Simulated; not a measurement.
# 4 H2O + 1 SH2 in a periodic box: molecular dynamics, part 2 of 3

The plan is to see how the packed molecules move, order and perhaps react. The start is relaxed first. Runs: 120 steps of 0.5 fs under a Langevin thermostat at 350 K; 200 steps of 0.5 fs at constant energy, with velocities drawn for 350 K. The molecules were packed at random to 0.89 g/cm³.

DFT r2SCAN, plane waves, PAW, scalar-relativistic, no spin polarisation. Earlier steps stand in the parts before.

### 6 Frames and traces

One step in 5; energies are changes from step 0; msd is the mean square displacement from the start, the centre of mass held:

| time (fs) | T (K) | potential energy change (meV/atom) | msd H (Å²) | msd O (Å²) | msd S (Å²) |
| --- | --- | --- | --- | --- | --- |
| 0.0 | 327 | 0.0 | 0.000 | 0.000 | 0.000 |
| 2.5 | 266 | 8.0 | 0.004 | 0.000 | 0.000 |
| 5.0 | 273 | 8.7 | 0.014 | 0.001 | 0.000 |
| 7.5 | 264 | 14.0 | 0.027 | 0.003 | 0.000 |
| 10.0 | 287 | 16.5 | 0.045 | 0.005 | 0.000 |
| 12.5 | 278 | 17.1 | 0.066 | 0.008 | 0.000 |
| 15.0 | 251 | 25.2 | 0.083 | 0.012 | 0.000 |
| 17.5 | 289 | 20.7 | 0.096 | 0.017 | 0.000 |
| 20.0 | 252 | 27.1 | 0.105 | 0.023 | 0.000 |
| 22.5 | 230 | 27.7 | 0.110 | 0.029 | 0.000 |
| 25.0 | 228 | 25.4 | 0.114 | 0.035 | 0.000 |
| 27.5 | 265 | 28.1 | 0.118 | 0.041 | 0.000 |
| 30.0 | 300 | 22.1 | 0.116 | 0.048 | 0.000 |
| 32.5 | 216 | 34.6 | 0.115 | 0.054 | 0.000 |
| 35.0 | 272 | 25.8 | 0.114 | 0.060 | 0.001 |
| 37.5 | 267 | 30.7 | 0.115 | 0.066 | 0.001 |
| 40.0 | 235 | 28.1 | 0.108 | 0.073 | 0.002 |
| 42.5 | 262 | 30.4 | 0.102 | 0.079 | 0.002 |
| 45.0 | 289 | 28.8 | 0.104 | 0.087 | 0.003 |
| 47.5 | 260 | 29.1 | 0.109 | 0.092 | 0.004 |
| 50.0 | 203 | 36.4 | 0.111 | 0.098 | 0.005 |
| 52.5 | 229 | 35.3 | 0.120 | 0.101 | 0.006 |
| 55.0 | 239 | 37.9 | 0.137 | 0.101 | 0.007 |
| 57.5 | 265 | 38.7 | 0.148 | 0.102 | 0.008 |
| 60.0 | 234 | 41.9 | 0.154 | 0.103 | 0.010 |

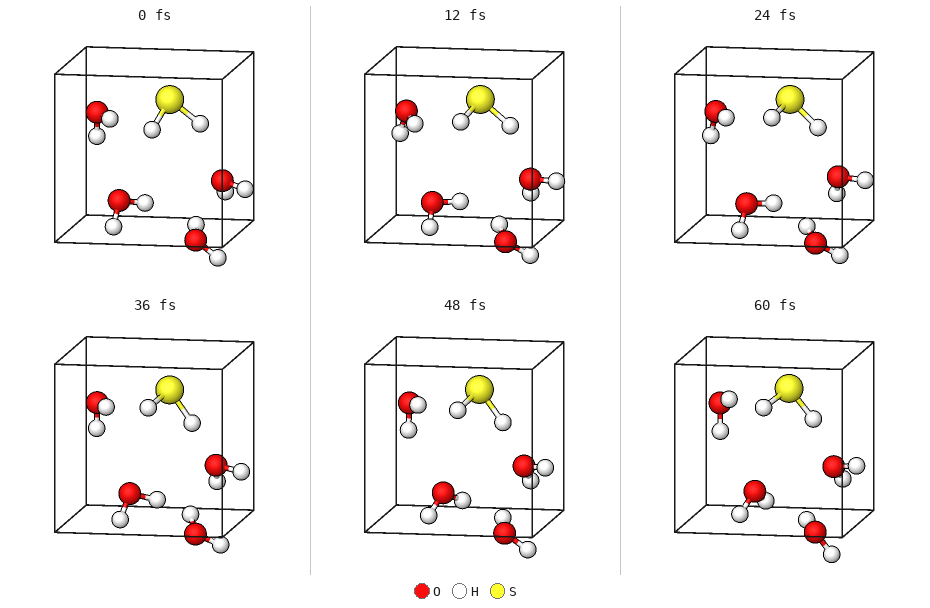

Six frames of the run, seen slightly off an axis. Each atom of the cell is drawn once. Atoms are followed across the cell's faces. Sticks are the contacts of the first frame, kept unless stretched by 40 %.

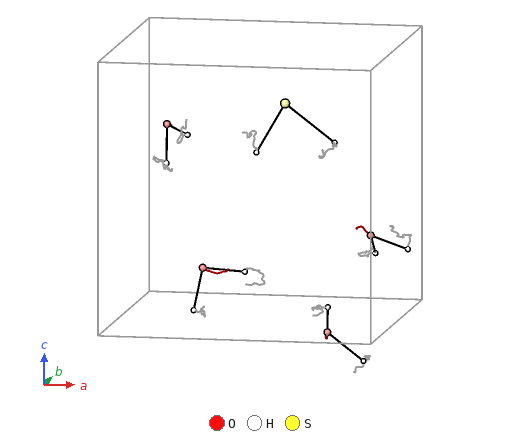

The track of every atom over the whole run, drawn from its starting place (pale balls).

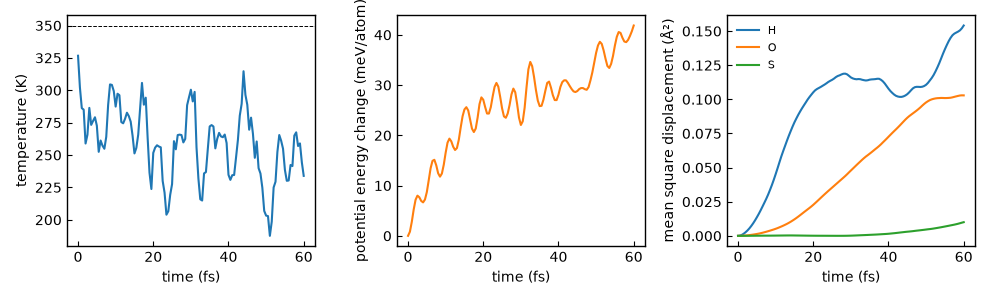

Traces against time; each panel has its own scale. The dashed line is the set temperature.

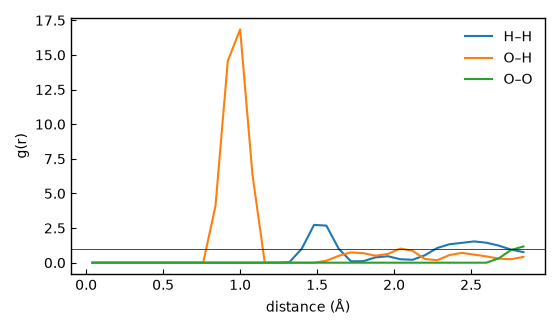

Pair distribution functions over the second half of the run, in bins of 0.08 Å, lightly smoothed, out to 2.9 Å.

First peaks of g(r) (not always the tallest), and, where a minimum follows, the mean number of second-named atoms round a first-named one up to the next minimum:

| pair | peak (Å) | height | minimum (Å) | neighbours |
| --- | --- | --- | --- | --- |
| H–H | 1.48 | 2.7 | 1.72 | 0.8 |
| O–H | 1.00 | 16.8 | 1.16 | 2.0 |

### 7 Positions and forces

Positions (Å) and forces (eV/Å):

```xyz
15
Lattice="5.828 0.000 0.000 0.000 5.828 0.000 0.000 0.000 5.828" Properties=species:S:1:pos:R:3:forces:R:3 pbc="T T T" time_fs=8.5 T=305 dE=0.1767
O     4.869    4.146    1.519    0.012   -0.334    0.364
H     4.713    4.919    0.951    0.473    0.058   -0.078
H     5.803    3.878    1.469   -0.365    0.246   -0.421
O     1.672    2.701    0.879   -0.429   -0.293    0.275
H     2.502    3.184    0.862    0.203   -0.018   -0.279
H     1.642    2.122    0.095    0.180    0.417    0.119
O     4.617    0.763    5.751   -1.028    0.793    1.026
H     4.309    1.579    6.215    0.430   -0.952   -0.603
H     5.402    1.030    5.267    0.521    0.037   -0.331
O     1.101    1.154    4.257   -0.412    0.615    0.006
H     0.847    1.543    3.409    0.209   -0.228    0.140
H     1.597    0.350    4.069    0.338   -0.383   -0.198
S     3.061    4.329    4.213    0.438   -0.617   -1.046
H     4.125    4.450    3.309   -0.839    0.001    0.526
H     2.567    3.274    3.477    0.269    0.657    0.499
15
Lattice="5.828 0.000 0.000 0.000 5.828 0.000 0.000 0.000 5.828" Properties=species:S:1:pos:R:3:forces:R:3 pbc="T T T" time_fs=17.0 T=306 dE=0.3200
O     4.802    4.159    1.567    0.806    0.977   -1.077
H     4.707    4.901    0.905   -0.247   -0.621    0.728
H     5.770    4.054    1.534   -0.379   -0.420    0.073
O     1.762    2.708    0.852    0.205   -0.721   -0.798
H     2.670    3.039    0.851   -0.071    0.279    0.129
H     1.734    2.175    0.015   -0.236    0.576    0.851
O     4.614    0.785    5.705   -1.482   -0.195    1.031
H     4.176    1.517    6.173    0.412   -0.372   -0.331
H     5.349    1.149    5.234    1.002    0.354   -0.479
O     1.079    1.182    4.266   -0.758    1.371   -0.262
H     0.762    1.524    3.417    0.152    0.055    0.195
H     1.505    0.372    4.033    0.837   -1.338   -0.136
S     3.064    4.338    4.212   -0.477   -0.011    0.678
H     4.054    4.395    3.326    0.273    0.122   -0.502
H     2.595    3.200    3.685   -0.036   -0.055   -0.098
15
Lattice="5.828 0.000 0.000 0.000 5.828 0.000 0.000 0.000 5.828" Properties=species:S:1:pos:R:3:forces:R:3 pbc="T T T" time_fs=25.5 T=261 dE=0.3566
O     4.757    4.162    1.623    1.238    0.130   -0.858
H     4.556    4.834    0.927    0.403   -0.364    0.500
H     5.736    4.000    1.545   -1.321    0.199   -0.084
O     1.865    2.717    0.821   -0.708   -0.440    0.149
H     2.775    3.001    0.804    0.396    0.331   -0.080
H     1.708    2.224   -0.005    0.117    0.212    0.153
O     4.613    0.795    5.674   -1.523   -0.237    1.027
H     4.176    1.512    6.162    0.358   -0.322   -0.298
H     5.366    1.168    5.240    1.023    0.367   -0.566
O     1.065    1.206    4.237   -0.781    1.627   -0.502
H     0.857    1.572    3.343    0.590   -0.875    0.951
H     1.570    0.398    4.187    0.429   -0.717   -0.615
S     3.053    4.346    4.208   -0.365   -0.237    0.546
H     3.977    4.454    3.240    0.089    0.029   -0.287
H     2.646    3.129    3.782    0.056    0.298   -0.036
15
Lattice="5.828 0.000 0.000 0.000 5.828 0.000 0.000 0.000 5.828" Properties=species:S:1:pos:R:3:forces:R:3 pbc="T T T" time_fs=34.5 T=255 dE=0.4038
O     4.700    4.165    1.660    2.066   -0.154   -1.437
H     4.563    4.870    0.977    0.296   -0.404    0.448
H     5.661    3.864    1.513   -1.954    0.691    0.300
O     1.946    2.722    0.826    0.139   -0.391   -0.948
H     2.826    3.088    0.615   -0.455    0.105    0.393
H     1.706    2.309   -0.040    0.078    0.282    0.792
O     4.604    0.815    5.650   -0.100    0.496    0.612
H     4.287    1.567    6.190    0.306   -0.569   -0.465
H     5.454    1.100    5.258   -0.369   -0.112   -0.040
O     1.094    1.257    4.205    0.549   -0.634   -1.495
H     1.040    1.438    3.236   -0.189    0.226    1.022
H     1.582    0.397    4.162   -0.134    0.308    0.453
S     3.045    4.330    4.196   -0.037    0.078   -0.206
H     3.825    4.481    3.058   -0.290   -0.192    0.621
H     2.536    3.153    3.773    0.094    0.269   -0.050
15
Lattice="5.828 0.000 0.000 0.000 5.828 0.000 0.000 0.000 5.828" Properties=species:S:1:pos:R:3:forces:R:3 pbc="T T T" time_fs=43.0 T=280 dE=0.4471
O     4.639    4.187    1.642    2.428   -0.812   -0.769
H     4.667    4.916    0.998   -0.086    0.206   -0.050
H     5.575    3.798    1.578   -1.913    0.800    0.200
O     2.029    2.737    0.854   -0.990   -0.625   -1.434
H     2.697    3.335    0.492    0.204    0.118    0.339
H     1.627    2.392    0.001    0.592    0.305    1.336
O     4.580    0.827    5.648    0.356    0.494    0.355
H     4.327    1.635    6.138    0.073   -0.543   -0.396
H     5.418    1.052    5.184   -0.529   -0.069    0.104
O     1.138    1.279    4.181    0.099   -0.288   -0.801
H     1.094    1.452    3.207    0.165   -0.416    1.268
H     1.607    0.415    4.301   -0.168    0.609   -0.487
S     3.037    4.321    4.195   -0.227    0.798    0.987
H     3.768    4.425    3.087    0.520    0.284   -0.401
H     2.539    3.209    3.722   -0.524   -0.861   -0.252
15
Lattice="5.828 0.000 0.000 0.000 5.828 0.000 0.000 0.000 5.828" Properties=species:S:1:pos:R:3:forces:R:3 pbc="T T T" time_fs=51.5 T=199 dE=0.5730
O     4.593    4.222    1.618    2.019   -0.706   -0.221
H     4.736    4.984    1.013    0.112   -0.307    0.251
H     5.472    3.731    1.725   -1.704    1.268   -0.450
O     2.097    2.750    0.868   -1.338   -1.268   -0.321
H     2.528    3.514    0.490    0.357    0.257   -0.194
H     1.628    2.313    0.107    0.809    0.686    0.812
O     4.577    0.829    5.685    0.907    0.738   -0.543
H     4.322    1.699    6.046   -0.147   -0.483   -0.163
H     5.293    1.054    5.022   -0.751   -0.384    0.852
O     1.178    1.301    4.186    0.788   -2.075   -1.546
H     1.166    1.331    3.192   -0.131    0.354    1.302
H     1.666    0.401    4.277   -0.702    1.527    0.131
S     3.038    4.308    4.222   -0.253   -0.560   -0.789
H     3.854    4.416    3.097   -0.304    0.168    0.420
H     2.454    3.188    3.661    0.338    0.784    0.458
15
Lattice="5.828 0.000 0.000 0.000 5.828 0.000 0.000 0.000 5.828" Properties=species:S:1:pos:R:3:forces:R:3 pbc="T T T" time_fs=60.0 T=234 dE=0.6279
O     4.591    4.265    1.592    1.566   -0.543    0.188
H     4.757    5.054    1.047    0.087   -0.049   -0.084
H     5.468    3.809    1.722   -1.290    0.855   -0.377
O     2.121    2.793    0.903   -1.105   -1.818    0.191
H     2.354    3.582    0.449    0.756    1.275   -0.325
H     1.698    2.292    0.177    0.118    0.125    0.416
O     4.595    0.830    5.712   -0.204    1.205   -0.280
H     4.138    1.666    5.988    0.428   -0.951   -0.288
H     5.119    1.083    4.915   -0.190   -0.220    0.846
O     1.192    1.301    4.180    0.430   -1.244   -0.264
H     1.193    1.359    3.193    0.307   -0.437    1.289
H     1.669    0.439    4.462   -0.777    1.557   -1.262
S     3.027    4.300    4.252   -0.222    0.258    0.392
H     3.830    4.523    3.179   -0.188   -0.168   -0.230
H     2.336    3.267    3.735    0.282    0.156   -0.213
```

Reading of run 1. Against a set 350 K the second half averages 251 K with a spread of 26 K (in equilibrium 15 atoms would scatter by about 74 K, over a far longer run); 32 meV/atom has gone into potential energy, and a thermostat that acts over some 50 fs has not made it up in 60 fs. Over the second half H atoms stand 0.3 Å (root mean square) from where they began, and the farthest move is 0.6 Å.

### 8 Run 2

200 steps of 0.5 fs at constant energy, with velocities drawn for 350 K, starting from the last frame of an earlier run, with new velocities.

input.yaml

```yaml
accuracy: low
crystal:
  lattice:
    - [5.828477, 0.0, 0.0]
    - [0.0, 5.828477, 0.0]
    - [0.0, 0.0, 5.828477]
  atoms:
    - { symbol: O, position: [0.78775919, 0.73175215, 0.27309475] }
    - { symbol: H, position: [0.81620732, 0.86712537, 0.17964465] }
    - { symbol: H, position: [0.93814799, 0.65357386, 0.29551476] }
    - { symbol: O, position: [0.36392596, 0.47925712, 0.15488943] }
    - { symbol: H, position: [0.40391905, 0.61454226, 0.07706427] }
    - { symbol: H, position: [0.29126232, 0.39327653, 0.03039739] }
    - { symbol: O, position: [0.78836306, 0.14232499, 0.97996227] }
    - { symbol: H, position: [0.71000311, 0.28581797, 1.02730141] }
    - { symbol: H, position: [0.87821681, 0.18586822, 0.84334732] }
    - { symbol: O, position: [0.20454575, 0.22322255, 0.71713734] }
    - { symbol: H, position: [0.20473437, 0.23317252, 0.54781032] }
    - { symbol: H, position: [0.28629056, 0.07527252, 0.76558891] }
    - { symbol: S, position: [0.51942761, 0.73775459, 0.72946183] }
    - { symbol: H, position: [0.65717161, 0.77594708, 0.54541466] }
    - { symbol: H, position: [0.40078686, 0.56044385, 0.64073223] }
basis:
  ecutwfc: 250.0
kpoints:
  mp_grid: { grid: [1, 1, 1] }
hamiltonian:
  xc: r2scan
scf:
  occupations: { method: fermi_dirac, width: 0.02 }
  lower_state_search: "off"
  max_iter: 94
md:
  timestep: 0.5
  n_steps: 200
  ensemble: nve
  temperature: 350.0
  initial_velocities: maxwell_boltzmann
  seed: 411325
```

Launch:

```sh
dft run input.yaml --threads 1 --pin off --max-ram 3072MiB --backend cpu --events-out ev --progress --plain --runs-dir out
```

Standard output, cut to the lines that bear on the results:

```text
Warning: md: disabling space-group detection — thermal motion breaks the input geometry's symmetry, so no spatial operation reduces the k-mesh or symmetrises the density; time reversal is kept, so that k and −k are solved as one point where they differ and the mesh holds both, and exact [...]
Warning: basis.ecutwfc = 250 eV is below the records' recommended 500 eV, and the density's cutoff is lower with it unless basis.ecutrho_ratio is high enough to keep the records' density cutoff: compare with a run at a higher cutoff
settings of this run that can trade accuracy for cost: accuracy: low. Do not mix this run's numbers with those of runs without the same settings; the input reference describes each key
[...]
Warning: RAYON_NUM_THREADS=1 ignored (pool sized by the plan → 1); use --threads N
[...]
md step     4: t =     2.00 fs  T =   366.6 K  F+E_penalty+E_count = -3332.81652953 eV  E_kin = 0.663444 eV  conserved = -3332.15308546 eV  (7 SCF iters)
[...]
md step     6: t =     3.00 fs  T =   373.0 K  F+E_penalty+E_count = -3332.82843675 eV  E_kin = 0.675042 eV  conserved = -3332.15339497 eV  (3 SCF iters)
[...]
md step     8: t =     4.00 fs  T =   356.2 K  F+E_penalty+E_count = -3332.79730724 eV  E_kin = 0.644531 eV  conserved = -3332.15277624 eV  (4 SCF iters)
md step     9: t =     4.50 fs  T =   346.2 K  F+E_penalty+E_count = -3332.77861682 eV  E_kin = 0.626417 eV  conserved = -3332.15219954 eV  (4 SCF iters)
md step    10: t =     5.00 fs  T =   341.9 K  F+E_penalty+E_count = -3332.77027901 eV  E_kin = 0.618734 eV  conserved = -3332.15154455 eV  (8 SCF iters)
```

### 9 More of the same log: dynamics from the last frame of the run before

The log, continued, cut to the lines that bear on the results:

```text
md step    11: t =     5.50 fs  T =   348.7 K  F+E_penalty+E_count = -3332.78242635 eV  E_kin = 0.631070 eV  conserved = -3332.15135638 eV  (4 SCF iters)
[...]
md step    23: t =    11.50 fs  T =   399.7 K  F+E_penalty+E_count = -3332.87602310 eV  E_kin = 0.723240 eV  conserved = -3332.15278327 eV  (4 SCF iters)
[...]
  atom   7  O      1.94577830    -1.38709442    -0.54476280
  atom   8  H     -0.59112238     1.37928872    -0.32307962
[...]
--- MD trajectory: 200 steps, t = 0.0 → 100.0 fs ---
  final state: T = 373.5 K   F+E_penalty+E_count = -3332.82774539 eV   E_kin = 0.675861 eV
  conserved energy: peak-to-peak 5.335e-3 eV (3.557e-4 eV/atom) over 100.0 fs
settings of this run that can trade accuracy for cost: accuracy: low. Do not mix this run's numbers with those of runs without the same settings; the input reference describes each key
```

Wall time 9.4 min (1 thread of Arm Neoverse V1, shared host); peak memory 0.33 GiB.

### 10 What the atoms did

The trajectory, every 11 steps (energies from step 0); msd is the mean square displacement from the start, the centre of mass held:

| time (fs) | T (K) | potential energy change (meV/atom) | total energy change (meV/atom) | msd H (Å²) | msd O (Å²) | msd S (Å²) |
| --- | --- | --- | --- | --- | --- | --- |
| 0.0 | 350 | 0.0 | 0.00 | 0.000 | 0.000 | 0.000 |
| 5.5 | 349 | 0.2 | 0.00 | 0.018 | 0.002 | 0.000 |
| 11.0 | 391 | -5.1 | -0.08 | 0.053 | 0.008 | 0.001 |
| 16.5 | 438 | -10.8 | -0.14 | 0.092 | 0.021 | 0.003 |
| 22.0 | 474 | -15.1 | -0.10 | 0.146 | 0.039 | 0.006 |
| 27.5 | 478 | -15.6 | -0.15 | 0.216 | 0.062 | 0.008 |
| 33.0 | 458 | -13.2 | -0.20 | 0.274 | 0.090 | 0.010 |
| 38.5 | 406 | -6.8 | 0.01 | 0.311 | 0.123 | 0.012 |
| 44.0 | 386 | -4.3 | 0.07 | 0.315 | 0.159 | 0.015 |
| 49.5 | 431 | -9.9 | -0.08 | 0.367 | 0.190 | 0.017 |
| 55.0 | 408 | -7.1 | -0.11 | 0.376 | 0.223 | 0.018 |
| 60.5 | 419 | -8.4 | -0.05 | 0.395 | 0.258 | 0.019 |
| 66.0 | 352 | -0.4 | -0.08 | 0.390 | 0.294 | 0.020 |
| 71.5 | 394 | -5.4 | -0.06 | 0.397 | 0.323 | 0.021 |
| 77.0 | 426 | -9.3 | -0.11 | 0.356 | 0.361 | 0.023 |
| 82.5 | 422 | -8.8 | -0.17 | 0.331 | 0.403 | 0.024 |
| 88.0 | 393 | -5.3 | -0.14 | 0.370 | 0.437 | 0.025 |
| 93.5 | 340 | 1.2 | -0.07 | 0.408 | 0.470 | 0.028 |
| 99.0 | 348 | 0.3 | 0.01 | 0.448 | 0.505 | 0.035 |
| 100.0 | 373 | -2.9 | -0.03 | 0.451 | 0.513 | 0.036 |

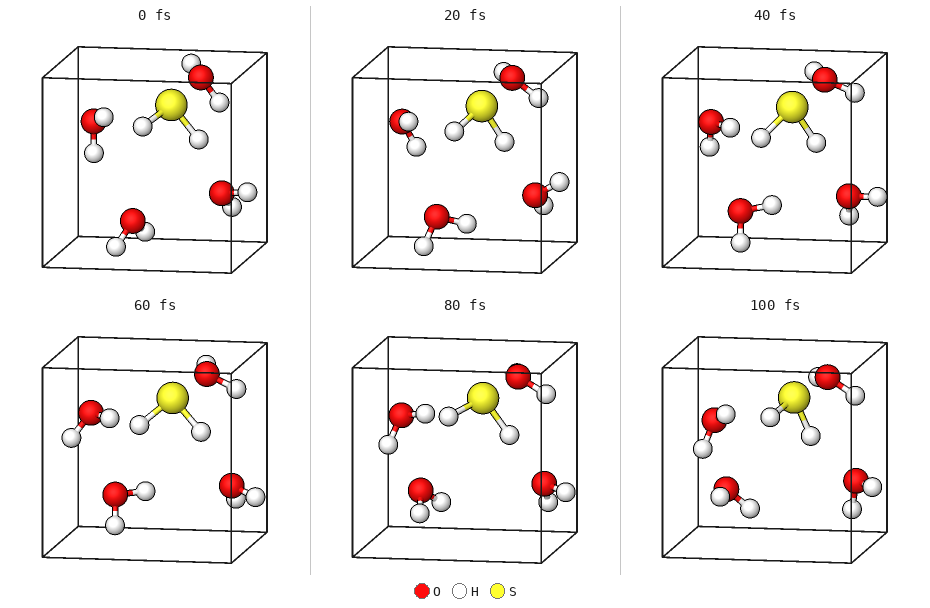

Six frames of the run, seen slightly off an axis. Each atom of the cell is drawn once. Atoms are followed across the cell's faces. Sticks are the contacts of the first frame, kept unless stretched by 40 %.

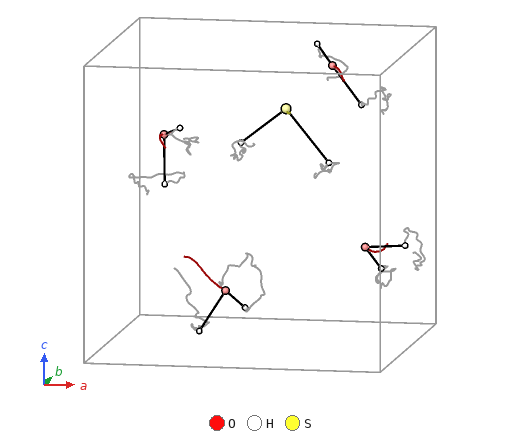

The track of every atom over the whole run, drawn from its starting place (pale balls).

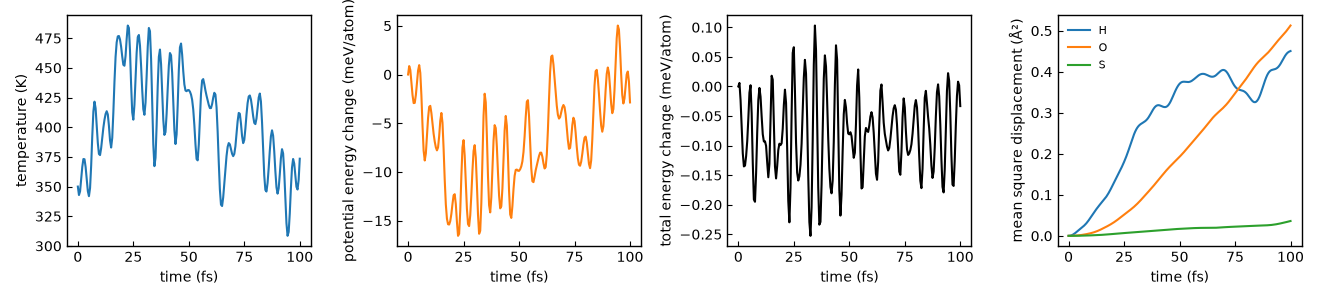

Traces against time; each panel has its own scale.

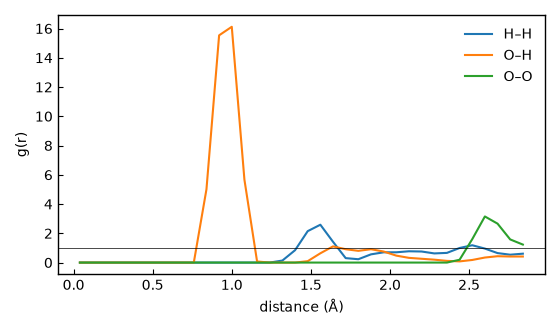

Pair distribution functions over the second half of the run, in bins of 0.08 Å, lightly smoothed, out to 2.9 Å.

First peaks of g(r) (not always the tallest), and, where a minimum follows, the mean number of second-named atoms round a first-named one up to the next minimum:

| pair | peak (Å) | height | minimum (Å) | neighbours |
| --- | --- | --- | --- | --- |
| H–H | 1.56 | 2.6 | 1.80 | 0.8 |
| O–H | 1.00 | 16.1 | 1.24 | 2.0 |

(Part 2 of 3 ends here.)
